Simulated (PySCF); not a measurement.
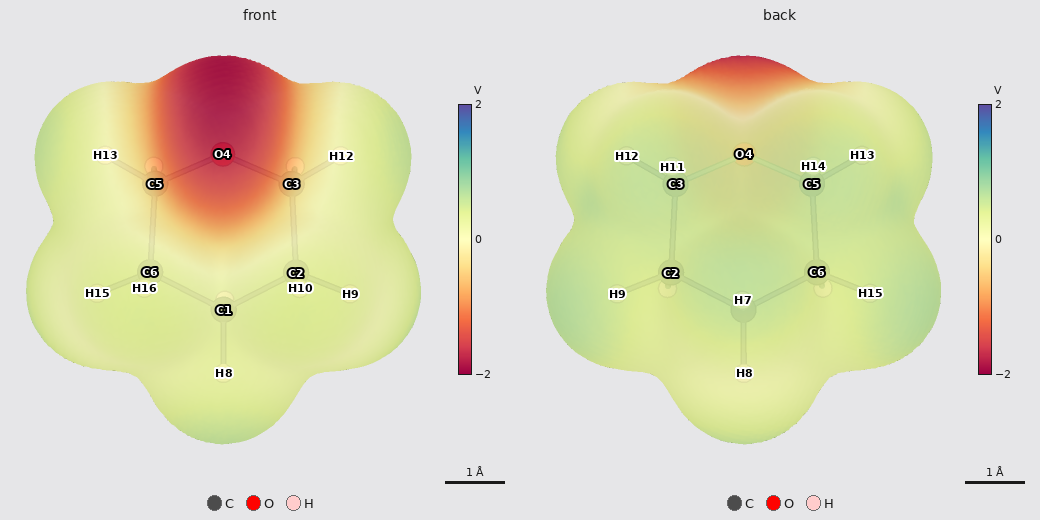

Figure 1: C₅H₁₀O (SMILES C1CCOCC1). The electrostatic potential painted on the density surface at 0.002 e/bohr³, seen from the front and from behind; the colour scale runs from red (negative) to blue (positive).

Geometry: PBE0-D3(BJ)/def2-SVP.

Theory: WP04/pcSseg-1, SCF density, in a chloroform solvent model, non-relativistic (PySCF 2.14.0).

```tsv
atom	x (Å)	y (Å)	z (Å)
C	-0.3050	-1.0142	-0.6562
C	0.9712	-0.9498	0.1771
C	1.3907	0.4982	0.3839
O	0.3640	1.2624	0.9605
C	-0.7952	1.2928	0.1690
C	-1.3667	-0.0999	-0.0528
H	-0.0826	-0.6812	-1.6867
H	-0.6736	-2.0495	-0.7350
H	1.7898	-1.5131	-0.3004
H	0.7937	-1.4088	1.1648
H	1.6917	0.9401	-0.5912
H	2.2563	0.5713	1.0594
H	-1.5155	1.9426	0.6886
H	-0.5720	1.7629	-0.8138
H	-2.2583	-0.0412	-0.6986
H	-1.6960	-0.5039	0.9199
```

### Which sites attract a positive test charge, and which a negative one?

A positive charge is drawn to the negative regions and a negative charge to the positive ones. The most negative region (about −1.9 V) lies over O4, the most positive (about +0.7 V) over H7, H9 and H15. O4 is a likely acceptor of a hydrogen bond.

### How polar is the molecule by this calculation?

Its dipole moment is 1.83 D.

Cost: the WP04/pcSseg-1 NMR shielding run behind this (16 atoms in its input) took 20 s (wall time) on one thread of Arm Neoverse V1, with a peak memory of 0.92 GiB. The host was shared, so the time is rough.
